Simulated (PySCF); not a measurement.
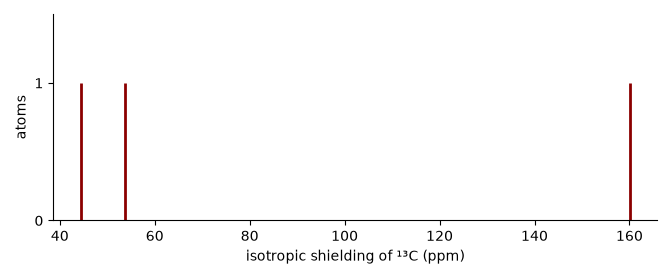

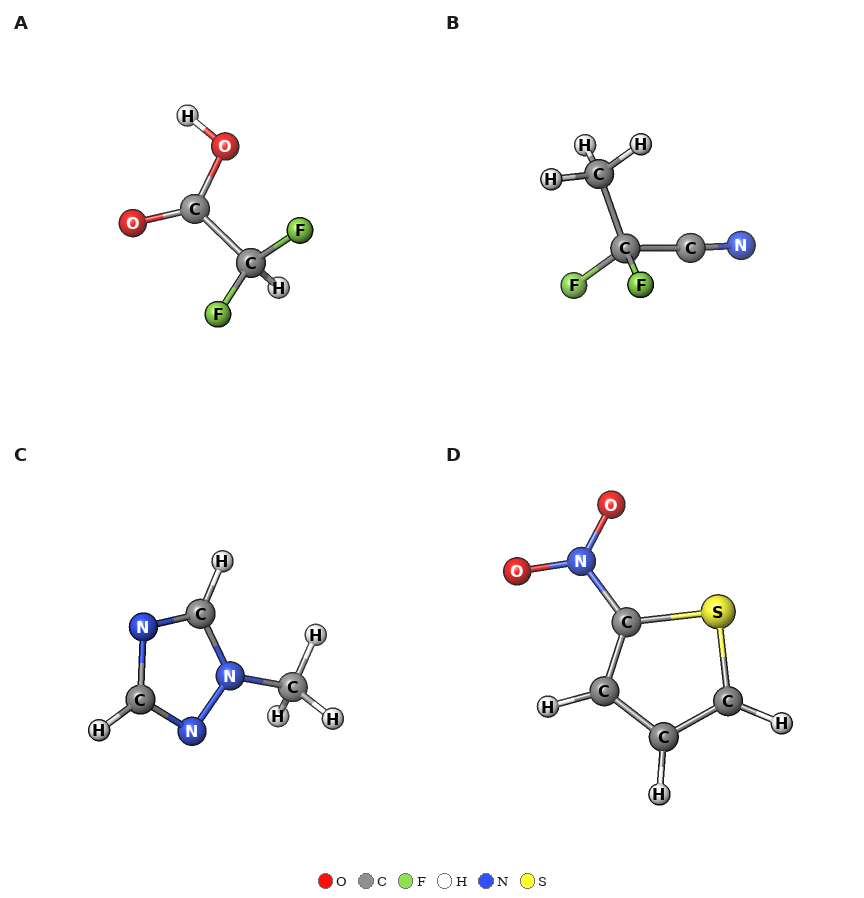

The sticks are computed shieldings of one of the molecules, for one fixed geometry (PBE0-D3(BJ)/def2-SVP) without averaging over rotations. Low shielding means a high chemical shift. Method: GIAO PBE0/aug-cc-pVDZ NMR shielding, non-relativistic, gas phase (PySCF 2.14.0).

Question: Match the spectrum to a structure.

Answer: C, `Cn1cncn1`. Its 3 C atoms give lines at 44.4, 53.7, 160.1 ppm.

Timing: 4 timed runs behind this (PBE0/aug-cc-pVDZ NMR shielding; inputs of 8 to 11 atoms) took 11 to 28 s of wall time each, on one thread of Arm Neoverse V1. The hosts were shared with other jobs, which can slow a run.
